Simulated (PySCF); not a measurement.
# InCl (charge +1, doublet): what the fields show

```xyz
2

In    0.0000    0.0000   -0.5399
Cl    0.0000    0.0000    1.7741
```

Core potentials replace the inner electrons of In.

All numbers below come from PBE0/def2-TZVPPD, non-relativistic Hamiltonian with scalar-relativistic core potentials where named, at a bond length of 2.314 Å in PySCF.

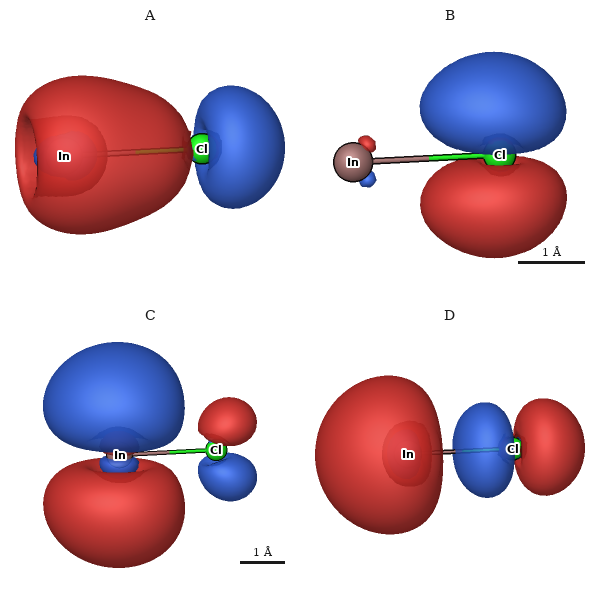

Figure 1. Four frontier β-spin orbitals, each drawn at the value that holds 80 % of its norm (red and blue are the two phases), in no order; of a degenerate pair one member is drawn.

Label each orbital by symmetry, say whether it is occupied, and order them by energy.

Answer. Orbital A: σ, occupied in this spin, −17.10 eV; shared between the atoms (In 50 %, Cl 50 %).
Orbital B: π, occupied in this spin, −14.96 eV; mainly on Cl (95 %).
Orbital D: σ, empty in this spin, −11.59 eV; shared between the atoms (In 65 %, Cl 35 %).
Orbital C: π, empty in this spin, −7.30 eV; mainly on In (95 %).

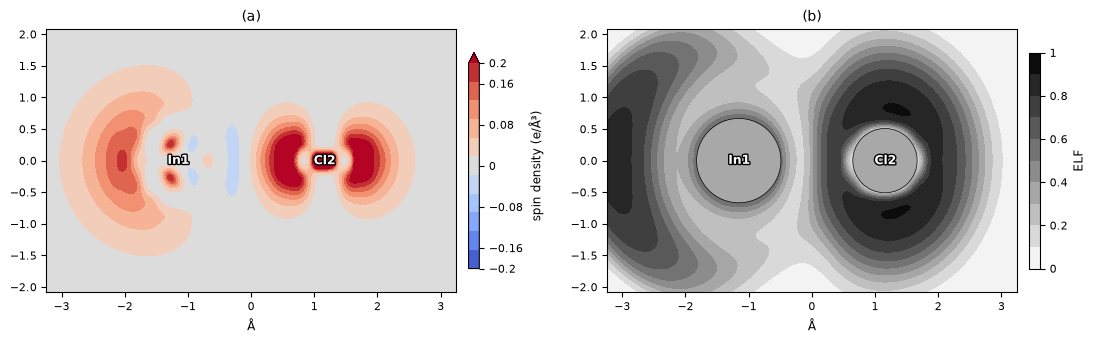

Figure 2. (a) spin density (α minus β); (b) ELF on a plane that holds the molecular axis. Grey discs cover the atomic cores in the ELF map.

Describe what can be read from this map.

Answer.
- The section cuts through In and Cl sites.
- In–Cl (2.31 Å): the ELF peaks at about 0.75 in the valence shell of Cl, 0.8 Å from its nucleus, and drops to about 0.20 between the two atoms.
- The ELF also peaks beside Cl2, away from the bonds: non-bonding electrons, paired or unpaired.
- The unpaired spin (1 electron) lies mostly on In1 (about 0.6) and Cl2 (about 0.4), in electrons by Hirshfeld's partition.

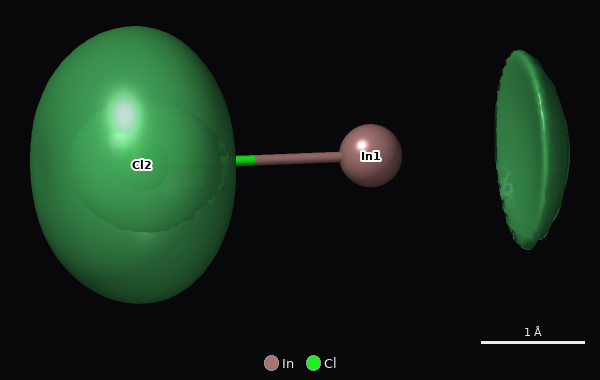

Figure 3. Isosurface of the electron localisation function at 0.75 (green), seen from one side. Core shells and regions of very low density are left out.

Identify the bonds, lone pairs and shells in this picture.

Answer. The surface consists of one lobe on In, pointing away from the bonds (non-bonding electrons) and one region wrapped around Cl (its valence shell).
